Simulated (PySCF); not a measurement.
## Run report: C2H7FGe, geometry relaxation

System: C2H7FGe, SMILES [CH3][GeH]([CH3])[F].
Method: PBE0-D3(BJ)/def2-SVP geometry optimisation, gas phase (PySCF 2.14.0).

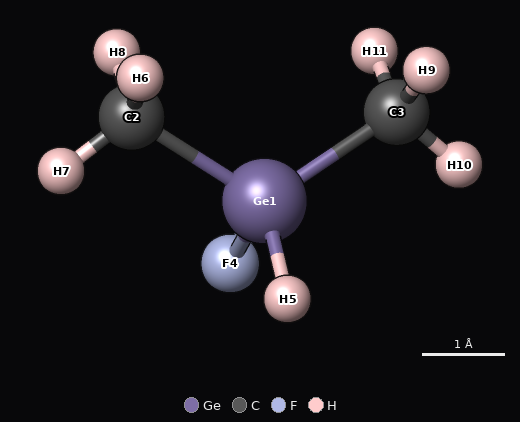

*The starting structure (ball-and-stick view, seen at a tilt; atoms are numbered from 1 in the order of the input). Sticks mark near contacts.*

Key numbers:

| quantity | value |
| --- | --- |
| outcome | converged |
| total energy | −2256.470330 hartree |
| dipole moment | 2.55 D |
| point group | Cs |
| hardware | 1 CPU thread, shared host |
| wall time | 27 s |
| peak memory | 0.58 GiB |

The input:
```
{"job": {"xc": "PBE0", "basis": "def2-SVP", "d3": "d3bj", "grid": 2, "kind": "geom", "shake": 0.01}, "charge": 0, "multiplicity": 1}
Ge     0.072621    -0.703825     0.009291
C      0.401762     0.390329     1.622056
C     -0.296624     0.314742    -1.677667
F     -1.459406    -1.465342     0.340758
H      0.942119    -1.900199    -0.159000
H      1.380043     0.871259     1.572237
H      0.378891    -0.237045     2.508676
H     -0.334011     1.174598     1.716639
H      0.623170     0.822052    -1.990753
H     -0.620869    -0.358580    -2.440235
H     -1.055008     1.063512    -1.491703
```

The first line tells a small driver script what to run in PySCF; the rest is the geometry in Å.

Run as:
```bash
OMP_NUM_THREADS=1 python <driver script> task.json out
```

Log:
```
step   0  E = -2256.46429545  max force = 0.032515
step   1  E = -2256.46959464  max force = 0.006678
step   2  E = -2256.47029439  max force = 0.001956
step   3  E = -2256.47032634  max force = 0.000635
step   4  E = -2256.47033050  max force = 0.000101
optimisation converged
```

Trajectory as extended XYZ (Å, eV, eV/Å), 5 frames, from step=0 to step=4:
```
11
Properties=species:S:1:pos:R:3:forces:R:3 step=0 energy=-61401.52098
Ge    0.0726   -0.7038    0.0093   -1.0395   1.4170  -0.1886
C     0.4018    0.3903    1.6221    0.4858  -0.4909  -0.9336
C    -0.2966    0.3147   -1.6777    1.2098  -0.0813   1.6720
F    -1.4594   -1.4653    0.3408   -0.4840  -0.1610   0.1370
H     0.9421   -1.9002   -0.1590    0.8787  -0.5809  -0.1454
H     1.3800    0.8713    1.5722    0.3441   0.1030  -0.0264
H     0.3789   -0.2371    2.5087   -0.0729  -0.3146   0.3237
H    -0.3340    1.1746    1.7166   -0.6083   0.4052  -0.0112
H     0.6232    0.8220   -1.9908    0.0885   0.0725  -0.1779
H    -0.6209   -0.3586   -2.4402   -0.3368  -0.7324  -0.7992
H    -1.0550    1.0635   -1.4917   -0.4654   0.3635   0.1497
11
Properties=species:S:1:pos:R:3:forces:R:3 step=1 energy=-61401.66518
Ge   -0.0776   -0.7334    0.0231    0.2817  -0.1861   0.0705
C     0.4169    0.3616    1.5374   -0.1989   0.0379   0.3248
C    -0.2394    0.3250   -1.5768   -0.3434   0.0533  -0.3361
F    -1.6594   -1.4335    0.3644    0.3145   0.1273  -0.0670
H     0.9148   -1.9110   -0.1764   -0.2307   0.0263   0.0552
H     1.4150    0.8071    1.4146    0.0177  -0.0557  -0.1108
H     0.4190   -0.2351    2.4629   -0.0017   0.0426  -0.0278
H    -0.3121    1.1796    1.6559    0.0393  -0.0455   0.0099
H     0.7130    0.8033   -1.8485    0.0529  -0.0434   0.0790
H    -0.5632   -0.3070   -2.4195    0.0211   0.0830   0.0296
H    -0.9941    1.1140   -1.4266    0.0475  -0.0396  -0.0274
11
Properties=species:S:1:pos:R:3:forces:R:3 step=2 energy=-61401.68422
Ge   -0.0520   -0.7229    0.0218    0.1006   0.0906  -0.0594
C     0.4152    0.3604    1.5616   -0.0563   0.0178   0.0460
C    -0.2504    0.3264   -1.6015   -0.0722  -0.0360   0.0068
F    -1.6233   -1.4183    0.3623   -0.0375  -0.0179   0.0043
H     0.9008   -1.9215   -0.1658   -0.0249  -0.0080   0.0045
H     1.4166    0.7981    1.4351    0.0132  -0.0016  -0.0178
H     0.4113   -0.2397    2.4833    0.0040  -0.0209  -0.0327
H    -0.3109    1.1788    1.6796    0.0120  -0.0090  -0.0168
H     0.7053    0.7982   -1.8740    0.0224   0.0012   0.0119
H    -0.5786   -0.3055   -2.4400    0.0189  -0.0121   0.0291
H    -1.0011    1.1167   -1.4519    0.0199  -0.0043   0.0241
11
Properties=species:S:1:pos:R:3:forces:R:3 step=3 energy=-61401.68509
Ge   -0.0476   -0.7183    0.0195    0.0304   0.0115   0.0010
C     0.4142    0.3617    1.5611   -0.0057   0.0160   0.0163
C    -0.2511    0.3259   -1.6000   -0.0146   0.0081  -0.0236
F    -1.6201   -1.4137    0.3594   -0.0327  -0.0141   0.0059
H     0.8980   -1.9214   -0.1668    0.0017  -0.0086   0.0022
H     1.4166    0.7980    1.4346    0.0005   0.0003   0.0029
H     0.4089   -0.2444    2.4782    0.0046  -0.0109  -0.0089
H    -0.3117    1.1797    1.6785    0.0028  -0.0015  -0.0063
H     0.7057    0.7964   -1.8726   -0.0015   0.0020  -0.0034
H    -0.5797   -0.3095   -2.4348    0.0068  -0.0055   0.0059
H    -1.0003    1.1164   -1.4466    0.0077   0.0028   0.0081
11
Properties=species:S:1:pos:R:3:forces:R:3 step=4 energy=-61401.68521
Ge   -0.0464   -0.7169    0.0193   -0.0026  -0.0016   0.0009
C     0.4144    0.3621    1.5622    0.0033   0.0052  -0.0010
C    -0.2515    0.3264   -1.6014    0.0035   0.0023  -0.0039
F    -1.6204   -1.4123    0.3593   -0.0021   0.0009  -0.0001
H     0.8974   -1.9220   -0.1660    0.0013  -0.0008   0.0015
H     1.4171    0.7983    1.4372   -0.0016  -0.0004   0.0033
H     0.4088   -0.2475    2.4768    0.0014  -0.0040  -0.0006
H    -0.3116    1.1797    1.6797   -0.0007  -0.0007   0.0002
H     0.7052    0.7965   -1.8758   -0.0028  -0.0003  -0.0025
H    -0.5805   -0.3109   -2.4343   -0.0006  -0.0020   0.0003
H    -0.9996    1.1174   -1.4464    0.0010   0.0014   0.0020
```

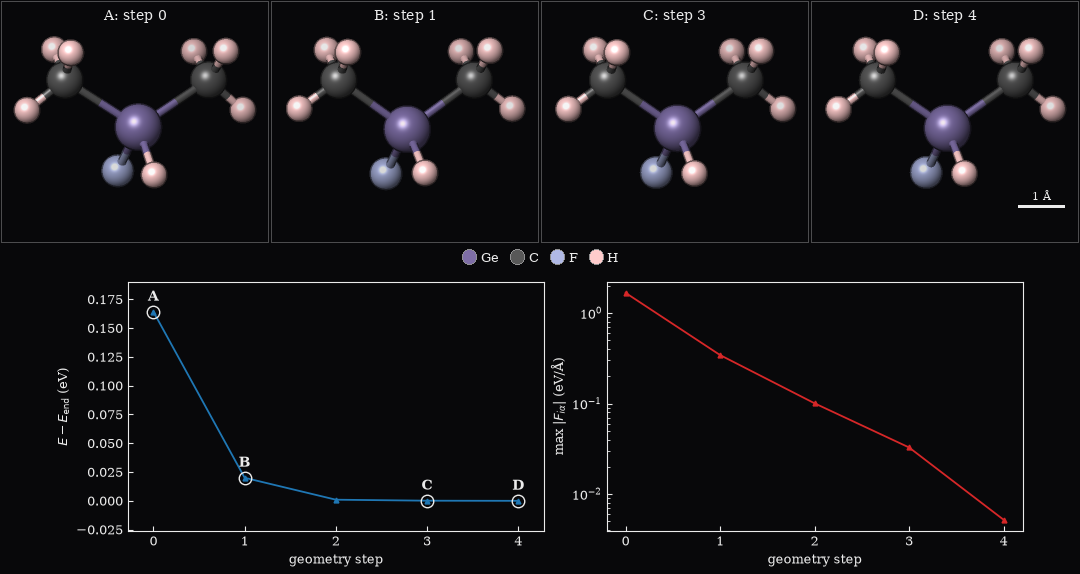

*Frames of the relaxation (ball-and-stick view, seen at a tilt) above the curves, on which the letters mark them (steps are counted from 0).*

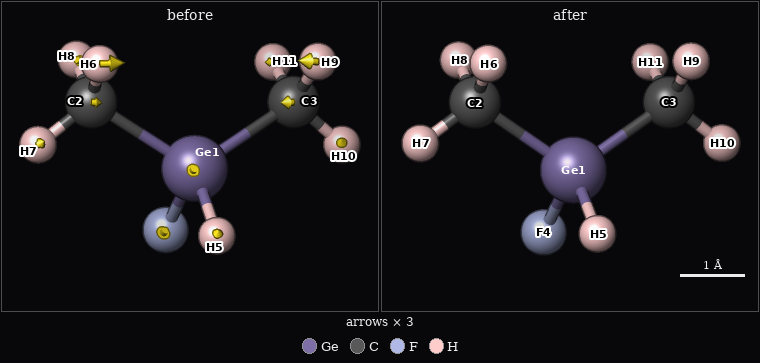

*Before (left) and after (right) the relaxation, at one scale (ball-and-stick view, seen at a tilt). The yellow arrows give the displacements, magnified 3 times.*

After 4 geometry steps the energy has fallen by 0.164 eV. The largest force component goes from 1.7 to 0.0052 eV/Å. H6 moves most after the best rigid fit: 0.14 Å. By element the largest moves are H 0.14 Å, F 0.09 Å, Ge 0.09 Å, C 0.08 Å. Among the contacts that change: Ge1–C3 2.005 → 1.938 Å, Ge1–H5 1.489 → 1.542 Å, Ge1–C2 1.976 → 1.938 Å, C3–H10 1.068 → 1.099 Å. Among the angles that change: F4–Ge1–H5 100.6° → 105.2°, C2–Ge1–H5 116.1° → 112.7°, C2–Ge1–C3 115.8° → 113.0°. (Atoms are counted from 1 in the order of the input.)

Hardware: one thread of Arm Neoverse V2. The machine was shared with other jobs.
